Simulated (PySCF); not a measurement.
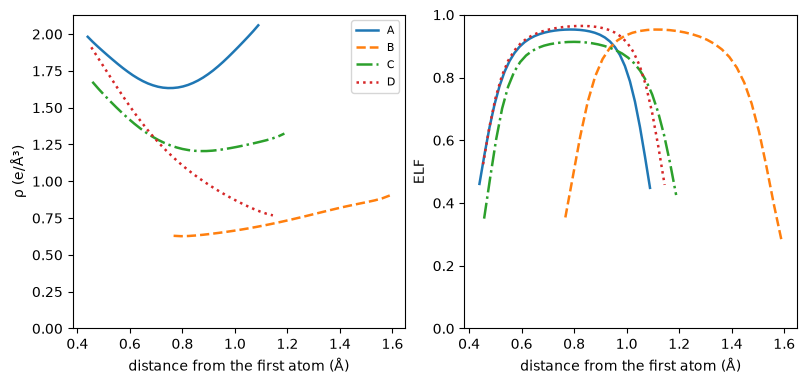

Figure 1: C$_{3}$H$_{9}$PSSi (SMILES P[SiH2]C1CSC1). Total electron density and ELF along straight lines between neighbouring atoms. The curves leave out the atomic cores.

Geometry: GFN2-xTB, coordinate held.

The calculation used PySCF 2.14.0, PBE0/pcSseg-1, SCF density, gas phase, non-relativistic.

Input

```
{"job": {"kind": "nmr", "xc": "PBE0", "basis": "pcSseg-1", "every": 1, "pop": false}, "charge": 0, "multiplicity": 1}
P      2.809589     0.276671     0.361732
Si     0.992988    -0.178417    -0.922934
C     -0.473239    -0.568911     0.233415
C     -0.972250     0.673736     0.974037
S     -2.323226     0.919917    -0.234853
C     -1.768239    -0.794193    -0.546304
H      3.418986     0.408636    -0.877135
H      2.467282     1.600458     0.118504
H      0.634732     0.950215    -1.790334
H      1.235022    -1.357815    -1.763652
H     -0.225967    -1.395574     0.905754
H     -1.388195     0.469264     1.960588
H     -0.288743     1.519302     1.033418
H     -2.456934    -1.497279    -0.077703
H     -1.668288    -1.025719    -1.603796
```

Run with:

```sh
OMP_NUM_THREADS=1 python ens_run.py task.json out
```

**Which curve belongs to which contact (C–C, C–S, C–Si and Si–P)? The first atom named is at distance zero.**

Curve A: C–C (1.53 Å): the density is about 1.6 e/Å³ at the midpoint; the ELF peaks at about 0.95 between the atoms (a covalent bond). Curve B: Si–P (2.27 Å): ρ at the midpoint is about 0.71 e/Å³, with its minimum of 0.63 e/Å³ about 0.8 Å from Si; the ELF peaks at about 0.95 between the atoms (a covalent bond). Curve C: C–S (1.83 Å): ρ is about 1.2 e/Å³ halfway; the ELF peaks at about 0.90 between the atoms (localised, covalent bonding). Curve D: C–Si (1.91 Å): ρ is about 0.92 e/Å³ halfway; the ELF peaks at about 0.95 between the atoms (localised, covalent bonding).

The PBE0/pcSseg-1 NMR shielding run behind this (15 atoms in its input) took 28 s on one thread of Intel Xeon Platinum 8488C, with a peak memory of 0.75 GiB. The host was shared with other jobs, which can slow a run.
